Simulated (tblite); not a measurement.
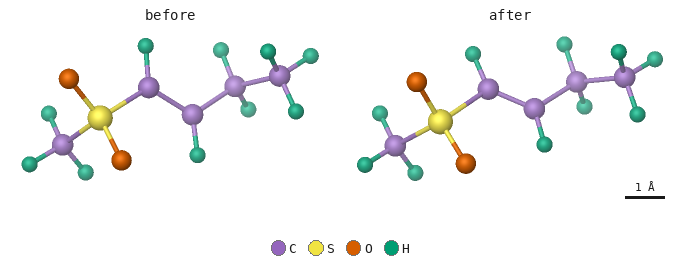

The structure of C5H10O2S (charge +1, multiplicity 2) before (left) and after (right) a relaxation, at one scale.

A ball-and-stick model, seen from a free direction.

Theory: GFN2-xTB geometry optimisation, gas phase (tblite). 

### Describe what moved and what it gained.

After 86 geometry steps the energy has fallen by 69.0 kJ/mol. The atom that moves furthest after the best rigid fit is an H atom (0.68 Å). By element the largest moves are H 0.68 Å, C 0.27 Å, O 0.24 Å, S 0.11 Å. Some distances before and after: C–C 1.444 → 1.307 Å, C–S 1.725 → 1.855 Å, C–S 1.767 → 1.820 Å, O–S 1.458 → 1.423 Å. Among the angles between lasting bonds that change: C–C–H 120.4° → 129.9°, S–C–H 117.1° → 110.9°, C–C–H 108.6° → 104.8°. Groups turn about C–S by about 30°, C–C by about 25°.

Timing: the GFN2-xTB geometry optimisation behind this (18 atoms in its input) took 0.73 s on one thread of Arm Neoverse V1, with a peak memory of 0.18 GiB. The host was shared, so the time is rough.
